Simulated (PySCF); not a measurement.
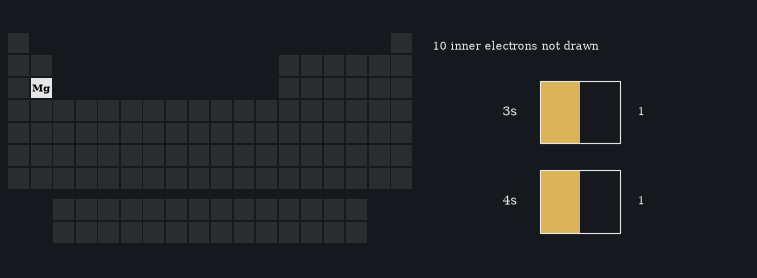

**Figure 1.** Left, the place of magnesium in the periodic table; right, the outer shells of the nominal configuration: a box for each of the 2l + 1 orbitals, shaded by the share of the shell that is filled, with the electron count at the right.

**Mg: atomic calculation**

System: Mg, configuration 1s2 2s2 2p6 3s1 4s1, multiplicity 3.
Method: unrestricted M06-L, aug-cc-pVQZ, non-relativistic, point nucleus (PySCF).

## The input
```python
from pyscf import gto, scf, dft, mp, cc
import basis_set_exchange as bse
mol = gto.M(atom="Mg 0 0 0", charge=0, spin=2, symmetry="D2h",
            basis=gto.basis.parse(bse.get_basis("aug-cc-pVQZ", elements=["Mg"], fmt="nwchem")))
mf = dft.UKS(mol, xc="M06L")
mf.irrep_nelec = {'Ag': (4, 2), 'B1u': (1, 1), 'B2u': (1, 1), 'B3u': (1, 1)}
mf.kernel()
```

The script is an equivalent of what the driver set up; the driver started from orbitals of its own, so the log can be shorter than this script's would be, and it computed the properties (radii, ⟨L²⟩, response) afterwards. It held the occupations shell by shell, which the script's counts by irreducible representation don't always enforce.

## Log (extracts)
```
damping factor = 0
level_shift factor = 0
DIIS = <class 'pyscf.scf.diis.CDIIS'>
diis_start_cycle = 1
diis_space = 10
diis_damp = 0
SCF conv_tol = 1e-09
SCF conv_tol_grad = None
number electrons alpha = 7  beta = 5
XC functionals = M06L
    Y. Zhao and D. G. Truhlar.,  J. Chem. Phys. 125, 194101 (2006)
    Y. Zhao and D. G. Truhlar.,  J. Chem. Phys. 125, 194101 (2006)
    Y. Zhao and D. G. Truhlar.,  Theor. Chem. Acc. 120, 215 (2008)
cycle= 1 E= -199.872021024361  delta_E= -0.00222  |g|= 0.0189  |ddm|=  2.4
cycle= 2 E= -199.872799456023  delta_E= -0.000778  |g|= 0.00566  |ddm|= 1.47
cycle= 3 E= -199.872887842264  delta_E= -8.84e-05  |g|= 0.00534  |ddm|= 0.203
cycle= 4 E= -199.872929011769  delta_E= -4.12e-05  |g|= 0.00303  |ddm|= 0.153
cycle= 5 E= -199.872928391448  delta_E= 6.2e-07  |g|= 0.00303  |ddm|= 0.00123
cycle= 6 E= -199.87283208055  delta_E= 9.63e-05  |g|= 0.0079  |ddm|= 0.19
cycle= 7 E= -199.872829875952  delta_E= 2.2e-06  |g|= 0.00738  |ddm|= 0.0087
cycle= 8 E= -199.872021210812  delta_E= 0.000809  |g|= 0.0551  |ddm|= 0.193
cycle= 9 E= -199.872690824481  delta_E= -0.00067  |g|= 0.0817  |ddm|= 0.125
cycle= 10 E= -199.872795863829  delta_E= -0.000105  |g|= 0.014  |ddm|= 0.127
[... 81 cycles left out ...]
cycle= 42 E= -199.873073145927  delta_E= -7.04e-09  |g|= 0.00245  |ddm|= 0.00161
cycle= 43 E= -199.873073149718  delta_E= -3.79e-09  |g|= 0.00218  |ddm|= 0.00218
cycle= 44 E= -199.87307318378  delta_E= -3.41e-08  |g|= 0.00201  |ddm|= 0.00149
cycle= 45 E= -199.873073144574  delta_E= 3.92e-08  |g|= 0.00244  |ddm|= 0.00241
cycle= 46 E= -199.873073158194  delta_E= -1.36e-08  |g|= 0.00358  |ddm|= 0.00196
cycle= 47 E= -199.873073039988  delta_E= 1.18e-07  |g|= 0.0047  |ddm|= 0.0013
cycle= 48 E= -199.873073003098  delta_E= 3.69e-08  |g|= 0.00147  |ddm|= 0.00436
cycle= 49 E= -199.873072764244  delta_E= 2.39e-07  |g|= 0.00109  |ddm|= 0.00173
cycle= 50 E= -199.873072627989  delta_E= 1.36e-07  |g|= 0.00123  |ddm|= 0.00189
cycle= 51 E= -199.87307231887  delta_E= 3.09e-07  |g|= 0.00155
```

## What the run reported

- outcome: not converged
- total energy: −199.873069 hartree
- kinetic energy: 199.216797 hartree
- ⟨S²⟩: 2.001
- SCF iterations: 170
- hardware: 1 CPU thread, shared host
- CPU time: 15 s (integrals apart)

## What went wrong

The run did not meet its convergence test in 170 iterations, so its last values are not results. This is not the ground configuration of the species.
